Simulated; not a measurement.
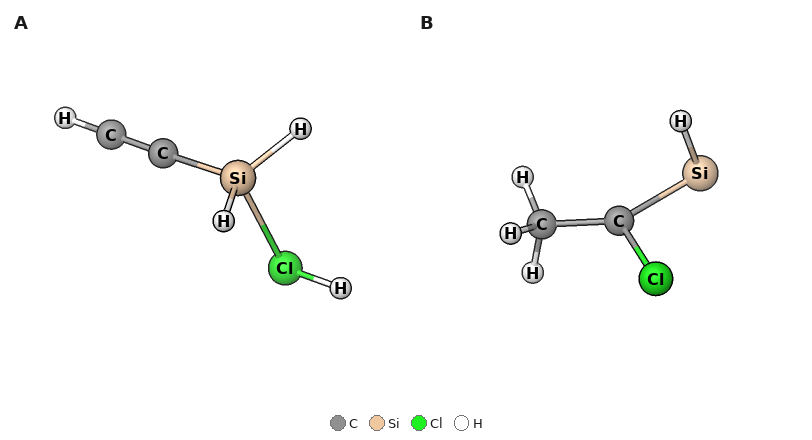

2 stationary structures of one formula. State: charge +1, singlet. Geometries: PBE0-D4/def2-TZVP. Electronic energies: PBE0-D4/def2-TZVP, without zero-point energy. No frequency run is at hand to confirm each as a minimum. Each is one conformer, not always the lowest.

Question: Rank them by energy, lowest first.

Answer: A is lowest (Cs); B lies 0.508 eV above it (C1).

Give E(B) − E(A) in eV at these levels too: r2SCAN-D4/def2-TZVPP; RHF-CCSD(T) (frozen core)/def2-TZVPP; PBE-D4/def2-TZVPP; ωB97M-V/def2-TZVPP; PBE0-D4/def2-TZVP; PBE0-D4/def2-TZVPP; B3LYP-D4/def2-TZVPP.

```json
{"level": "r2SCAN-D4/def2-TZVPP", "E(B) − E(A) (eV)": "+0.604"}
{"level": "RHF-CCSD(T) (frozen core)/def2-TZVPP", "E(B) − E(A) (eV)": "+0.944"}
{"level": "PBE-D4/def2-TZVPP", "E(B) − E(A) (eV)": "+0.361"}
{"level": "ωB97M-V/def2-TZVPP", "E(B) − E(A) (eV)": "+0.716"}
{"level": "PBE0-D4/def2-TZVP", "E(B) − E(A) (eV)": "+0.508"}
{"level": "PBE0-D4/def2-TZVPP", "E(B) − E(A) (eV)": "+0.519"}
{"level": "B3LYP-D4/def2-TZVPP", "E(B) − E(A) (eV)": "+0.652"}
```

Cost: 14 timed runs behind this (inputs of 8 atoms) took 2.1 to 68 s of wall time each (median 5.1 s), on 2 threads of Arm Neoverse V1. Among them: PBE-D4/def2-TZVPP (2 runs), 2.1 to 2.6 s each; PBE0-D4/def2-TZVP relaxation, 65 s. This isn't a like-for-like benchmark. The hosts were shared with other jobs. The program was a development build.
